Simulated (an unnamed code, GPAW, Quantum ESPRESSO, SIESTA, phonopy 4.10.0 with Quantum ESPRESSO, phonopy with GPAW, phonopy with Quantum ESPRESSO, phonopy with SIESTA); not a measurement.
# SrTlI3 (Pm-3m): zone-centre modes from displaced atoms

Aim: the zone-centre modes of SrTlI3 (Pm-3m) from the forces on displaced atoms, in more than one program.

Method: DFT LDA, scalar-relativistic, plane waves, JTH PAW pseudopotentials (first level), in Quantum ESPRESSO 7.5.

The structure was built from a prototype and need not be the compound's stable phase.

## 1. Set-up

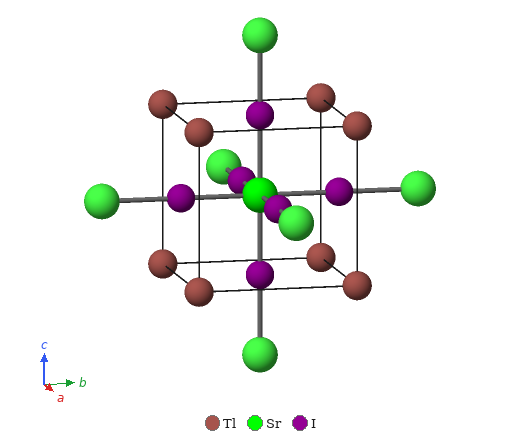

Start, viewed slightly off an axis; thallium brown, strontium green, iodine purple. Some periodic images of atoms are drawn too.

As a file:

```cif
data_structure
_symmetry_space_group_name_H-M 'P 1'
_symmetry_Int_Tables_number 1
_cell_length_a 6.6248
_cell_length_b 6.6248
_cell_length_c 6.6248
_cell_angle_alpha 90.000
_cell_angle_beta 90.000
_cell_angle_gamma 90.000
_cell_volume 290.75
loop_
_atom_site_label
_atom_site_type_symbol
_atom_site_fract_x
_atom_site_fract_y
_atom_site_fract_z
_atom_site_occupancy
Tl1 Tl 0.00000 0.00000 0.00000 1
Sr2 Sr 0.50000 0.50000 0.50000 1
I3 I 0.50000 0.50000 0.00000 1
I4 I 0.50000 0.00000 0.50000 1
I5 I 0.00000 0.50000 0.50000 1
```

## 2. A first look

A cheap run with smearing and empty bands tells whether the crystal has a gap, which sets the smearing width and the k meshes later on.

This step: DFT LDA, scalar-relativistic, plane waves, PAW; PAW set soft_1 (unnamed code).

File input.yaml:

```yaml
crystal:
  lattice:
    - [6.6248, 0.0, 0.0]
    - [0.0, 6.6248, 0.0]
    - [0.0, 0.0, 6.6248]
  atoms:
    - { symbol: Tl, position: [0.0, 0.0, 0.0] }
    - { symbol: Sr, position: [0.5, 0.5, 0.5] }
    - { symbol: I, position: [0.5, 0.5, 0.0] }
    - { symbol: I, position: [0.5, 0.0, 0.5] }
    - { symbol: I, position: [0.0, 0.5, 0.5] }
kpoints:
  mp_grid: { grid: [4, 4, 4] }
hamiltonian:
  xc: lda
  pseudopotentials: { kind: paw, paw: { folder: soft_1 }, xc_functional: pbe }
scf:
  occupations: { method: gaussian, width: 0.1 }
output:
  forces: true
  stress: true
  eigenvalues: true
```

On the command line:

```
dft run input.yaml --threads 4 --pin off --max-ram 9216MiB --backend cpu --events-out ev --progress --plain --runs-dir out
```

Numbers of over 12 decimals in the logs are rounded to 6 here.

What it wrote:

```text
Engine: dft, aarch64-unknown-linux-gnu
Pseudopotentials: kind: paw
Pseudopotential: Tl, paw, valence charge 13, recommended cutoff 420 eV (normal), soft_1/Tl.paw
Pseudopotential: Sr, paw, valence charge 10, recommended cutoff 420 eV (normal), soft_1/Sr.paw
Pseudopotential: I, paw, valence charge 17, recommended cutoff 420 eV (normal), soft_1/I.paw
Functional definition: SPW92
  exchange = slater_x
  correlation = pw_c
Crystal: 5 atoms, lattice volume = 290.749 Å³
Basis set: ecut = 420 eV, 5695 PW (Γ)
Bands: 45, of which v1, the nominal top of the filled ones, is band 37 counted from 1 (36 counted from 0)
Symmetry: 48 space group operations
Space group: Pm-3m (ITA 221), of the structure as read, at distance tolerance 6.6e-5 Å
k-points: 10 of 64
Non-local potential: Tl, projectors of the file, l = 0: 2, l = 1: 2, l = 2: 2, l = 3: 1
Non-local potential: Sr, projectors of the file, l = 0: 3, l = 1: 2, l = 2: 2
[...]
--- Forces (eV/Å), atoms counted from 1 ---
  atom   1  Tl    -0.00000000     0.00000000     0.00000000
  atom   2  Sr    -0.00000000     0.00000000     0.00000000
  atom   3  I      0.00000000     0.00000000     0.00000000
  atom   4  I     -0.00000000    -0.00000000     0.00000000
  atom   5  I      0.00000000     0.00000000     0.00000000
  max |Σ_I F_I| component: 2.92e-29 eV/Å
--- Stress (GPa, compression-positive) ---
       -2.462576      -0.000000       0.000000
        0.000000      -2.462576       0.000000
        0.000000       0.000000      -2.462576
  P = ⅓ Tr σ = -2.4626 GPa (-24.626 kbar)
--- Band table (eV; the first three rows and the last of 10) ---
  k-point 0: bands = [... 33 lower, 1.2059, 1.3145, 1.3145, 1.3145, 4.7515, 4.7515, 4.7515, 5.4232, ... 2 higher]
  k-point 1: bands = [... 33 lower, 1.0798, 1.1635, 1.2942, 1.2942, 4.2323, 4.6128, 4.6128, 5.7570, ... 2 higher]
  k-point 2: bands = [... 33 lower, 0.9326, 1.1227, 1.3055, 1.3055, 3.8896, 4.4944, 4.4944, 5.7975, ... 2 higher]
  k-point 9: bands = [... 33 lower, 0.4298, 1.6303, 1.6303, 1.6303, 4.7190, 4.7190, 4.7190, 7.0259, ... 2 higher]
[key lines of the parts left out:]
SCF converged after 9 iterations
Free energy (F): -36664.868788 eV
Fermi energy:    2.762182 eV
```

Run time: 1.9 s. Hardware: 4 threads of Arm Neoverse V2, shared host; peak memory 0.61 GiB; 6.8 s of CPU time.

Numbers from this step:

```
pressure          : -2.463 GPa
gap on the k-mesh : 2.259 eV
volume per atom   : 58.15 Å³
```

A gap of 2.3 eV opens on this mesh, so the crystal is taken as an insulator; the start stands at -2.5 GPa.

## 3. Relaxing the cell, Quantum ESPRESSO LDA

A level has its own equilibrium cell, which is sought here; levels that aren't relaxed below take the first one's cell. Plane waves with JTH PAW potentials: the basis doesn't move with the atoms and converges with the cutoff.

This step: DFT LDA, scalar-relativistic, plane waves, JTH PAW pseudopotentials (Quantum ESPRESSO 7.5).

File relax.py:

```python
import os
import numpy as np
from ase.io import read, write
from ase.calculators.espresso import Espresso, EspressoProfile
from ase.constraints import FixSymmetry
from ase.optimize import BFGS
from ase.filters import FrechetCellFilter

def calculator(label):
    return Espresso(profile=EspressoProfile(command='mpirun -n 4 pw.x -nk 4', pseudo_dir=os.path.abspath('pseudo')), directory=label,
                    pseudopotentials={'Tl': 'Tl.upf', 'Sr': 'Sr.upf', 'I': 'I.upf'}, kpts=(4, 4, 4),
                    input_data=dict(ecutwfc=54.0, ecutrho=270.0, occupations='smearing', smearing='gaussian', degauss=0.002, conv_thr=1e-10,
                                    mixing_beta=0.7, electron_maxstep=200, tprnfor=True, tstress=True))

atoms = read('POSCAR')
atoms.set_constraint(FixSymmetry(atoms, symprec=1e-3))
atoms.calc = calculator('relax')
opt = BFGS(FrechetCellFilter(atoms), trajectory='relax.traj')
if not opt.run(fmax=0.002, steps=80):
    raise RuntimeError('relaxation not converged')
print('cell', atoms.cell.cellpar().round(4), 'volume per atom', round(atoms.get_volume() / len(atoms), 4))
```

File POSCAR:

```
Tl Sr I 
 1.0000000000000000
     6.6247999999999996    0.0000000000000000    0.0000000000000000
     0.0000000000000000    6.6247999999999996    0.0000000000000000
     0.0000000000000000    0.0000000000000000    6.6247999999999996
 Tl  Sr  I  
   1   1   3
Direct
  0.0000000000000000  0.0000000000000000  0.0000000000000000
  0.5000000000000000  0.5000000000000000  0.5000000000000000
  0.5000000000000000  0.5000000000000000  0.0000000000000000
  0.5000000000000000  0.0000000000000000  0.5000000000000000
  0.0000000000000000  0.5000000000000000  0.5000000000000000
```

On the command line:

```
python relax.py
```

What it wrote:

```text
[clock times left out]
Step          Energy          fmax
BFGS:    0   -29521.844071        0.914796
BFGS:    1   -29521.878676        0.893189
BFGS:    2   -29522.287391        0.483084
BFGS:    3   -29522.399578        0.102635
BFGS:    4   -29522.406177        0.014852
BFGS:    5   -29522.406034        0.000297
cell [ 6.137  6.137  6.137 90.    90.    90.   ] volume per atom 46.2264
```

Relaxation path:

```
step  energy less that of the first step (eV)  volume (Å³)
   1                                   0.0000       290.75
   2                                  -0.0346       288.48
   3                                  -0.4433       255.86
   4                                  -0.5555       226.92
   5                                  -0.5621       231.75
   6                                  -0.5620       231.13
```

```
conventional cell, symmetrised  before  after   change
                         a (Å)   6.625  6.137   -7.4 %
                         b (Å)   6.625  6.137   -7.4 %
                         c (Å)   6.625  6.137   -7.4 %
              volume (Å³/atom)   58.15  46.23  -20.5 %
```

The relaxed structure:

```
Tl Sr I
1.0
     6.13696    0.00000    0.00000
     0.00000    6.13696    0.00000
     0.00000    0.00000    6.13696
Tl Sr I
1 1 3
Direct
  0.00000 0.00000 0.00000
  0.50000 0.50000 0.50000
  0.50000 0.50000 0.00000
  0.50000 0.00000 0.50000
  0.00000 0.50000 0.50000
```

Worked out from the results:

```
volume per atom : 46.23 Å³
```

The cutoff is raised for this step, since the stress converges more slowly than the forces and a low one would shrink the cell.

## 4. Displaced cells, Quantum ESPRESSO LDA (own cell)

At the zone centre all cells move alike, so single atoms of the unit cell are moved, by 0.01 Å along the few directions that symmetry leaves unlike.

File forces.py:

```python
import os
import numpy as np
from ase.io import read, write
from ase.calculators.espresso import Espresso, EspressoProfile
from glob import glob

def calculator(label):
    return Espresso(profile=EspressoProfile(command='mpirun -n 4 pw.x -nk 4', pseudo_dir=os.path.abspath('pseudo')), directory=label,
                    pseudopotentials={'Tl': 'Tl.upf', 'Sr': 'Sr.upf', 'I': 'I.upf'}, kpts=(4, 4, 4),
                    input_data=dict(ecutwfc=40.0, ecutrho=200.0, occupations='smearing', smearing='gaussian', degauss=0.002, conv_thr=1e-10,
                                    mixing_beta=0.7, electron_maxstep=200, tprnfor=True, tstress=False))

forces = []
for name in sorted(glob('POSCAR-*')):
    atoms = read(name, format='vasp')
    atoms.calc = calculator(name.replace('POSCAR', 'disp'))
    forces.append(atoms.get_forces())
    print(name, 'energy', round(atoms.get_potential_energy(), 6), 'eV  largest force', round(float(abs(forces[-1]).max()), 5), 'eV/A', flush=True)
np.save('forces.npy', np.array(forces))
```

File POSCAR:

```
Tl Sr I 
 1.0000000000000000
     6.1369604000000022    0.0000000000000000    0.0000000000000000
     0.0000000000000000    6.1369604000000022    0.0000000000000000
     0.0000000000000000    0.0000000000000000    6.1369604000000022
 Tl  Sr  I  
   1   1   3
Direct
  0.0000000000000000  0.0000000000000000  0.0000000000000000
  0.5000000000000000  0.5000000000000000  0.5000000000000000
  0.5000000000000000  0.5000000000000000  0.0000000000000000
  0.5000000000000000  0.0000000000000000  0.5000000000000000
  0.0000000000000000  0.5000000000000000  0.5000000000000000
```

File displace.py:

```python
import phonopy
from phonopy.interface.calculator import read_crystal_structure, write_supercells_with_displacements

cell, info = read_crystal_structure('POSCAR', interface_mode='vasp')
ph = phonopy.Phonopy(cell, supercell_matrix=[1, 1, 1], primitive_matrix='P')
ph.generate_displacements(distance=0.01)
write_supercells_with_displacements('vasp', ph.supercell, ph.supercells_with_displacements)
ph.save('phonopy_disp.yaml')
print(len(ph.supercells_with_displacements), 'displaced supercells of', len(ph.supercell), 'atoms')
```

On the command line:

```
python displace.py
python forces.py
```

What it wrote:

```text
POSCAR-001 energy -29522.378785 eV  largest force 0.0081 eV/A
POSCAR-002 energy -29522.378483 eV  largest force 0.0585 eV/A
POSCAR-003 energy -29522.378583 eV  largest force 0.0485 eV/A
```

The largest force components lie between 0.0081 and 0.059 eV/Å. The forces are taken at 40 Ry, well under the cutoff of the relaxation, so they carry a larger basis error.

## 5. From forces to phonons, Quantum ESPRESSO LDA (own cell)

Forces over shifts give the constants, symmetry fills in the rest, and the drift of the forces is removed so that the acoustic modes vanish at Γ.

File phonons.py:

```python
import numpy as np
import phonopy

ph = phonopy.load('phonopy_disp.yaml', produce_fc=False, is_nac=False)
f = np.load('forces.npy')
ph.forces = f - f.mean(axis=1, keepdims=True)
ph.produce_force_constants()
ph.symmetrize_force_constants()
ph.run_qpoints([[0, 0, 0]])
print('THz', np.round(ph.qpoints.frequencies[0], 3))
ph.set_irreps([0, 0, 0], degeneracy_tolerance=0.05)
ph.show_irreps()
```

On the command line:

```
python phonons.py
```

What it wrote:

```text
THz [-1.347 -1.347 -1.347 -0.924 -0.924 -0.924 -0.    -0.     0.     0.742
  0.742  0.742  5.255  5.255  5.255]

-------------------------------
  Irreducible representations
-------------------------------
q-point: [0. 0. 0.]
Point group: m-3m
Point group at q-point: m-3m

Original rotation matrices:

     1         2         3         4         5         6
 --------  --------  --------  --------  --------  --------
  1  0  0  -1  0  0   0 -1  0   0  1  0  -1  0  0   1  0  0
  0  1  0   0 -1  0   1  0  0  -1  0  0   0 -1  0   0  1  0
  0  0  1   0  0 -1   0  0  1   0  0 -1   0  0  1   0  0 -1

     7         8         9        10        11        12
 --------  --------  --------  --------  --------  --------
  0  1  0   0 -1  0   1  0  0  -1  0  0   0 -1  0   0  1  0
 -1  0  0   1  0  0   0 -1  0   0  1  0  -1  0  0   1  0  0
  0  0  1   0  0 -1   0  0 -1   0  0  1   0  0 -1   0  0  1

    13        14        15        16        17        18
 --------  --------  --------  --------  --------  --------
 -1  0  0   1  0  0   0  1  0   0 -1  0   0  0  1   0  0 -1
  0  1  0   0 -1  0   1  0  0  -1  0  0   1  0  0  -1  0  0
  0  0 -1   0  0  1   0  0 -1   0  0  1   0  1  0   0 -1  0

    19        20        21        22        23        24
 --------  --------  --------  --------  --------  --------
  0  0  1   0  0 -1   0  0  1   0  0 -1   0  0  1   0  0 -1
  0 -1  0   0  1  0  -1  0  0   1  0  0   0  1  0   0 -1  0
  1  0  0  -1  0  0   0 -1  0   0  1  0  -1  0  0   1  0  0

    25        26        27        28        29        30
 --------  --------  --------  --------  --------  --------
  0  0 -1   0  0  1   0  0 -1   0  0  1   0  0 -1   0  0  1
  1  0  0  -1  0  0   0 -1  0   0  1  0  -1  0  0   1  0  0
  0 -1  0   0  1  0  -1  0  0   1  0  0   0  1  0   0 -1  0

    31        32        33        34        35        36
 --------  --------  --------  --------  --------  --------
  0  0 -1   0  0  1   0  1  0   0 -1  0   1  0  0  -1  0  0
[...]
37        38        39        40        41        42
 --------  --------  --------  --------  --------  --------
[...]
43        44        45        46        47        48
 --------  --------  --------  --------  --------  --------
[...]
Transformation matrix:

 1.000  0.000  0.000
 0.000  1.000  0.000
 0.000  0.000  1.000

Rotation matrices after transformation matrix:

     E         i        C4        S4       C4^2       sgh
 --------  --------  --------  --------  --------  --------
[...]
C4        S4       C4^2       sgh       C2        sgd
 --------  --------  --------  --------  --------  --------
[...]
C4^2       sgh       C2        sgd       C3        S6
 --------  --------  --------  --------  --------  --------
[...]
C2        sgd       C3        S6        C4        S4
 --------  --------  --------  --------  --------  --------
[...]
C3        S6        C2        sgd       C3        S6
 --------  --------  --------  --------  --------  --------
[...]
C4        S4        C3        S6        C4        S4
 --------  --------  --------  --------  --------  --------
[...]
0  1  0   0 -1  0   0  0  1   0  0 -1   0  0  1   0  0 -1
  1  0  0  -1  0  0   1  0  0  -1  0  0   0 -1  0   0  1  0

    C3        S6        C2        sgd       C3        S6
 --------  --------  --------  --------  --------  --------
  0 -1  0   0  1  0  -1  0  0   1  0  0   0 -1  0   0  1  0
  0  0  1   0  0 -1   0  0  1   0  0 -1   0  0 -1   0  0  1
 -1  0  0   1  0  0   0  1  0   0 -1  0   1  0  0  -1  0  0

    C2        sgd       C3        S6        C4        S4
 --------  --------  --------  --------  --------  --------
 -1  0  0   1  0  0   0  1  0   0 -1  0   1  0  0  -1  0  0
  0  0 -1   0  0  1   0  0 -1   0  0  1   0  0 -1   0  0  1
  0 -1  0   0  1  0  -1  0  0   1  0  0   0  1  0   0 -1  0

Character table:

  1 (  -1.347): T1u
    ( 3,   0.0) ( 3, 180.0) ( 1,   0.0) ( 1, 180.0) ( 1, 180.0) ( 1,   0.0)
    ( 1,   0.0) ( 1, 180.0) ( 1, 180.0) ( 1,   0.0) ( 1, 180.0) ( 1,   0.0)
    ( 1, 180.0) ( 1,   0.0) ( 1, 180.0) ( 1,   0.0) ( 0,   0.0) ( 0,   0.0)
    ( 1, 180.0) ( 1,   0.0) ( 0,   0.0) ( 0,   0.0) ( 1,   0.0) ( 1, 180.0)
    ( 0,   0.0) ( 0,   0.0) ( 1, 180.0) ( 1,   0.0) ( 0,   0.0) ( 0,   0.0)
    ( 1,   0.0) ( 1, 180.0) ( 0,   0.0) ( 0,   0.0) ( 1,   0.0) ( 1, 180.0)
    ( 0,   0.0) ( 0,   0.0) ( 1, 180.0) ( 1,   0.0) ( 0,   0.0) ( 0,   0.0)
    ( 1, 180.0) ( 1,   0.0) ( 0,   0.0) ( 0,   0.0) ( 1,   0.0) ( 1, 180.0)

  4 (  -0.924): T2u
    ( 3,   0.0) ( 3, 180.0) ( 1, 180.0) ( 1,   0.0) ( 1, 180.0) ( 1,   0.0)
    ( 1, 180.0) ( 1,   0.0) ( 1, 180.0) ( 1,   0.0) ( 1,   0.0) ( 1, 180.0)
    ( 1, 180.0) ( 1,   0.0) ( 1,   0.0) ( 1, 180.0) ( 0,   0.0) ( 0,   0.0)
    ( 1,   0.0) ( 1, 180.0) ( 0,   0.0) ( 0,   0.0) ( 1, 180.0) ( 1,   0.0)
    ( 0,   0.0) ( 0,   0.0) ( 1,   0.0) ( 1, 180.0) ( 0,   0.0) ( 0,   0.0)
    ( 1, 180.0) ( 1,   0.0) ( 0,   0.0) ( 0,   0.0) ( 1, 180.0) ( 1,   0.0)
    ( 0,   0.0) ( 0,   0.0) ( 1,   0.0) ( 1, 180.0) ( 0,   0.0) ( 0,   0.0)
    ( 1,   0.0) ( 1, 180.0) ( 0,   0.0) ( 0,   0.0) ( 1, 180.0) ( 1,   0.0)

  7 (  -0.000): T1u
[...]
10 (   0.742): T1u
[...]
13 (   5.255): T1u
    ( 3,   0.0) ( 3, 180.0) ( 1,   0.0) ( 1, 180.0) ( 1, 180.0) ( 1,   0.0)
    ( 1,   0.0) ( 1, 180.0) ( 1, 180.0) ( 1,   0.0) ( 1, 180.0) ( 1,   0.0)
    ( 1, 180.0) ( 1,   0.0) ( 1, 180.0) ( 1,   0.0) ( 0,   0.0) ( 0,   0.0)
    ( 1, 180.0) ( 1,   0.0) ( 0,   0.0) ( 0,   0.0) ( 1,   0.0) ( 1, 180.0)
    ( 0,   0.0) ( 0,   0.0) ( 1, 180.0) ( 1,   0.0) ( 0,   0.0) ( 0,   0.0)
    ( 1,   0.0) ( 1, 180.0) ( 0,   0.0) ( 0,   0.0) ( 1,   0.0) ( 1, 180.0)
    ( 0,   0.0) ( 0,   0.0) ( 1, 180.0) ( 1,   0.0) ( 0,   0.0) ( 0,   0.0)
    ( 1, 180.0) ( 1,   0.0) ( 0,   0.0) ( 0,   0.0) ( 1,   0.0) ( 1, 180.0)
```

Worked out from the results:

| Item | Value |
| --- | --- |
| highest optical zone-centre mode (no LO-TO term) | 175.3 cm⁻¹ |
| lowest optical zone-centre mode | -44.94 cm⁻¹ |

No LO-TO term; unit eigenvectors of the mass-weighted matrix. Modes at Γ, with each element's share of the kinetic energy (negative means imaginary):

| mode | frequency (cm⁻¹) | symmetry | Tl % | Sr % | I % |
| --- | --- | --- | --- | --- | --- |
| 1 | -44.9 | T1u | 58 | 0 | 42 |
| 2 | -44.9 | T1u | 58 | 0 | 42 |
| 3 | -44.9 | T1u | 58 | 0 | 42 |
| 4 | -30.8 | T2u | 0 | 0 | 100 |
| 5 | -30.8 | T2u | 0 | 0 | 100 |
| 6 | -30.8 | T2u | 0 | 0 | 100 |
| 7 | 0.0 | T1u | 30 | 13 | 57 |
| 8 | 0.0 | T1u | 30 | 13 | 57 |
| 9 | 0.0 | T1u | 30 | 13 | 57 |
| 10 | 24.7 | T1u | 12 | 35 | 54 |
| 11 | 24.7 | T1u | 12 | 35 | 54 |
| 12 | 24.7 | T1u | 12 | 35 | 54 |
| 13 | 175.3 | T1u | 0 | 52 | 48 |
| 14 | 175.3 | T1u | 0 | 52 | 48 |
| 15 | 175.3 | T1u | 0 | 52 | 48 |

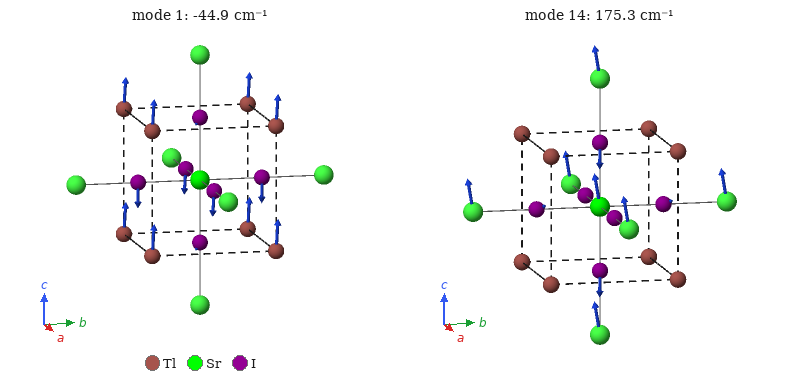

Displacement patterns of modes 1 and 14 at Γ; arrows are exaggerated. Some periodic images of atoms are drawn too.

The lowest optical mode at Γ is imaginary, 45i cm⁻¹.

## 6. Forces on displaced atoms, SIESTA LDA TZP

Strictly confined atomic orbitals (TZP) keep the basis small; forces then carry an error of the basis and a ripple from the real-space grid.

This step: DFT LDA, numerical atomic orbitals (TZP), PseudoDojo norm-conserving pseudopotentials converted to PSML (SIESTA 5.4.2).

File forces.py:

```python
import os
import numpy as np
from ase.io import read, write
from ase.units import Rydberg
from ase.calculators.siesta import Siesta
from ase.calculators.siesta.parameters import Species
from glob import glob

def calculator(label):
    return Siesta(label='siesta', directory=label, command='mpirun -n 4 siesta < PREFIX.fdf > PREFIX.out', xc='PW92', basis_set='TZP',
                  energy_shift=0.002 * Rydberg, mesh_cutoff=800 * Rydberg, spin='non-polarized', pseudo_path=os.path.abspath('pseudo'), symlink_pseudos=True,
                  species=[Species(symbol=e, basis_set='TZP', pseudopotential=e + '.psml') for e in ['Tl', 'Sr', 'I']],
                  fdf_arguments={'kgrid.MonkhorstPack': ['4 0 0 0.0', '0 4 0 0.0', '0 0 4 0.0'], 'SCF.DM.Tolerance': 1e-6, 'MaxSCFIterations': 200, 'SCF.MustConverge': True,
                                 'ElectronicTemperature': '0.01 eV', 'SCF.Mixer.Weight': 0.2, 'SCF.Mixer.History': 8, 'Diag.ParallelOverK': True,
                                 'Grid.CellSampling': ['0.5 0.5 0.0', '0.5 0.0 0.5', '0.0 0.5 0.5']})

forces = []
for name in sorted(glob('POSCAR-*')):
    atoms = read(name, format='vasp')
    atoms.calc = calculator(name.replace('POSCAR', 'disp'))
    forces.append(atoms.get_forces())
    print(name, 'energy', round(atoms.get_potential_energy(), 6), 'eV  largest force', round(float(abs(forces[-1]).max()), 5), 'eV/A', flush=True)
np.save('forces.npy', np.array(forces))
```

POSCAR is that of step 4.

displace.py is that of step 4.

On the command line:

```
python displace.py
python forces.py
```

What it wrote:

```text
POSCAR-001 energy -3648.707067 eV  largest force 0.00593 eV/A
POSCAR-002 energy -3648.706631 eV  largest force 0.09194 eV/A
POSCAR-003 energy -3648.706799 eV  largest force 0.07217 eV/A
```

Numbers from this step:

* net force left over, by displaced cell: 6.00e-5, 6.00e-5, 7.00e-5 eV/Å

The largest force components lie between 0.0059 and 0.092 eV/Å.

(Continued in part 2 of 2.)

[Host names and launcher messages were left out of these logs when they were recorded.]

[Logs are printed without paths, hosts, clocks, repeated set-up lines and the standing remarks that a program may print on its own settings, such as how far it seeks lower states.]

[Hosts, paths, dates, database ids (printed as entryN), source tags and the programs' standing remarks are cut or masked in the printed files.]
